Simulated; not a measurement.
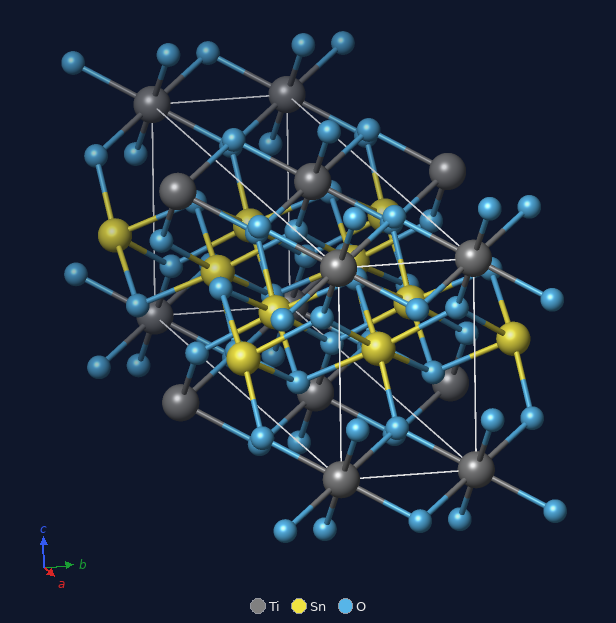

A ball-and-stick rendering, viewed slightly off an axis. The wireframe shows the conventional unit cell. Bonded atoms from the next cells complete the picture.

TiSn2O6, space group C2/m (No. 12), a = 14.939 Å, b = 3.136 Å, c = 4.827 Å, α = 90.00°, β = 92.75°, γ = 90.00°. The cell started as a structure type filled with these elements by a generator (whether the compound takes this form wasn't checked). Earlier steps of the study may have refined or changed the cell and positions. It was run through an electronic-structure code as a DFT input.

This one geometry was computed with an electronic-structure code (DFT, plane waves, PAW) at three levels of theory: r2SCAN, PBE+U (U_eff = 4.00 eV on Ti d) and PBE.

Which level gives the highest pressure at this volume, and what does that say about its equilibrium volume?

Answer. Highest: PBE+U (U_eff = 4.00 eV on Ti d) (0.8 GPa), which points to the largest equilibrium volume. Lowest, with the smallest volume: r2SCAN (-6.6 GPa). Levels within 0.5 GPa of each other can't be told apart.

How does the band gap change with the level of theory?

Answer. PBE: a gap of 1.89 eV, indirect; PBE+U (U_eff = 4.00 eV on Ti d): a gap of 2.18 eV, indirect; r2SCAN: a gap of 2.32 eV, indirect.

Collect the results in a table.

Answer.
| level | cutoff (eV) | k-mesh of the run's cell | gap (eV) | pressure (GPa) |
| --- | --- | --- | --- | --- |
| r2SCAN | 500 | 10×10×6 | 2.32 | -6.6 |
| PBE+U (U_eff = 4.00 eV on Ti d) | 420 | 10×10×6 | 2.18 | 0.8 |
| PBE | 420 | 10×10×6 | 1.89 | 0.0 |

Gaps are taken on the k-mesh, the band path or extra points of each run.

Wall times with 9 atoms in the input: PBE single point, 74 s; PBE+U single point, 92 s; r2SCAN single point, 2.3 min. They ran on 4 threads of Intel Xeon Platinum 8375C (Ice Lake). Launch command: `dft run input.yaml --threads 4 --pin off --max-ram 8192MiB --backend cpu --events-out ev --progress --plain --runs-dir out`. This isn't a like-for-like benchmark. The hosts were shared with other jobs. The program was a development build.
